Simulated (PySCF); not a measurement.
## Electronic structure of C$_{6}$H$_{8}$O$_{3}$ (SMILES C=C(OCC)C(=O)C=O) in real space

```tsv
atom	x (Å)	y (Å)	z (Å)
C	0.4603	1.7783	-0.9558
C	0.7610	0.6508	-0.3052
O	-0.0660	-0.1557	0.4021
C	-1.4464	0.1702	0.4365
C	-2.1542	-0.9026	1.2463
C	2.1535	0.1226	-0.3244
O	3.1041	0.7222	-0.7601
C	2.2532	-1.2538	0.3126
O	2.0631	-2.2983	-0.2330
H	1.2495	2.2979	-1.4680
H	-0.5267	2.1999	-1.0031
H	-1.5801	1.1572	0.8998
H	-1.8407	0.2063	-0.5876
H	-1.7538	-0.9300	2.2559
H	-3.2182	-0.6900	1.2899
H	-2.0004	-1.8745	0.7859
H	2.5350	-1.1884	1.3848
```

Geometry: GFN2-xTB.

Computed with PBE0/pcSseg-1, SCF density, gas phase, non-relativistic in PySCF.

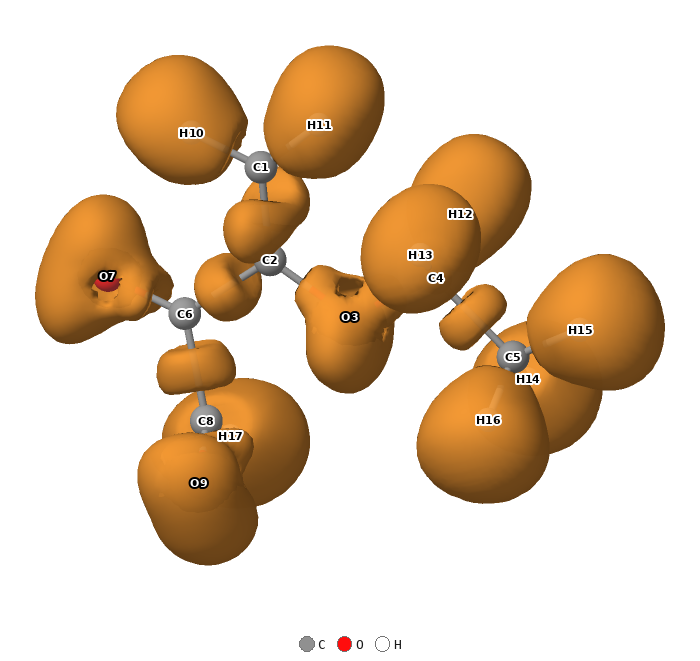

Figure 1. Isosurface of the electron localisation function at 0.75 (orange), seen at a tilt. Core shells and regions of very low density are left out.

Where are the electrons localised?

Answer. At this value the surface marks out four regions between bonded C–C atoms (shared pairs), eight regions around hydrogen nuclei and three regions on O in which the atom's valence shell and bonds are merged. Profiles from the grid: C–O (1.19 Å): the ELF peaks at about 0.85 between the atoms (a short, multiple covalent bond). C–C (1.34 Å): the ELF peaks at about 0.95 between the atoms; a short, multiple covalent bond.

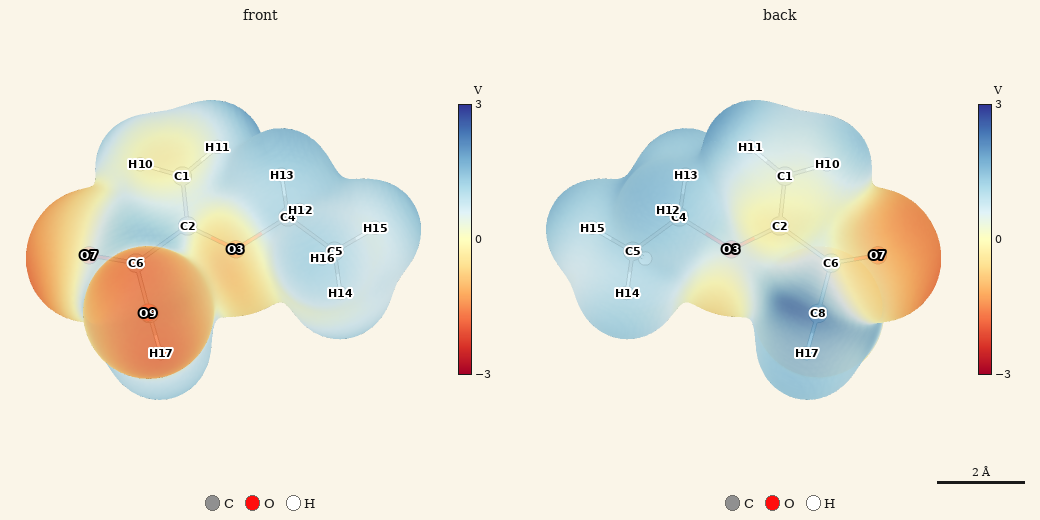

Figure 2. The electrostatic potential painted on the density surface at 0.004 e/bohr³, seen from the front and from behind; red is negative and blue positive.

Where is the surface potential most negative and most positive?

Answer. The most negative region (about −1.6 V) lies over O7 and O9, the most positive (about +2.1 V) over the π face of C6 and C8.

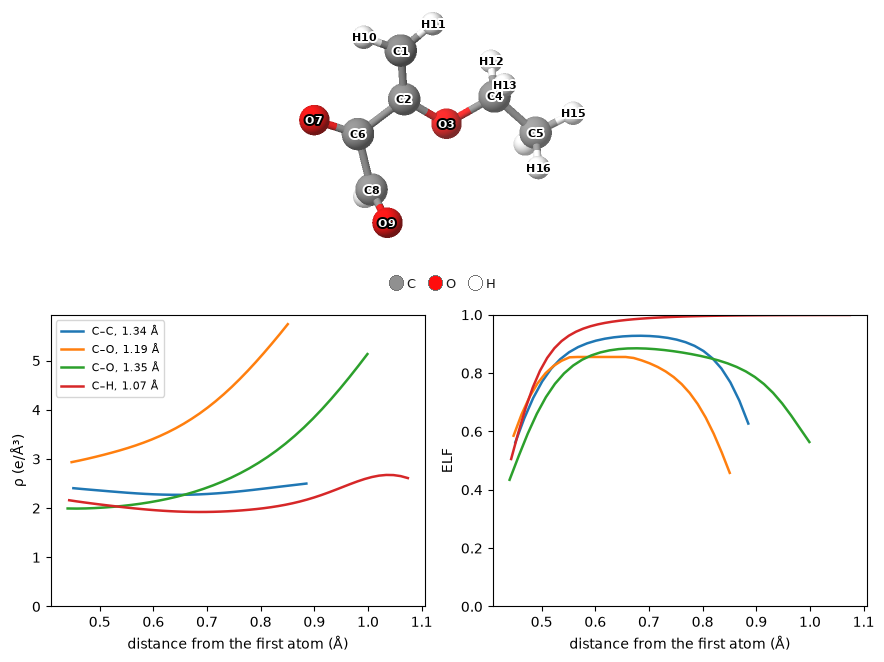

Figure 3. Electron density and electron localisation function along straight lines between neighbouring atoms. The curves leave out the atomic cores. The structure is drawn too.

Compare the contacts.

Answer. C–C (1.34 Å): ρ is about 2.3 e/Å³ halfway; the ELF peaks at about 0.95 between the atoms: a short, multiple covalent bond.
C–O (1.19 Å): ρ at the midpoint is about 3.4 e/Å³; the ELF peaks at about 0.85 between the atoms; a multiple bond.
C–O (1.35 Å): ρ at the midpoint is about 2.3 e/Å³, with its minimum of 2 e/Å³ about 0.5 Å from C; the ELF peaks at about 0.90 between the atoms (a polar covalent bond).
C–H (1.07 Å): the density is about 2 e/Å³ at the midpoint; the ELF climbs to about 1 towards the hydrogen, as it does in any bond to H: an ordinary covalent bond to hydrogen.

Time and hardware: the PBE0/pcSseg-1 NMR shielding run behind this (17 atoms in its input) took 38 s (wall time) on one thread of Arm Neoverse V2, with a peak memory of 0.89 GiB. The host was shared with other jobs, which can slow a run.
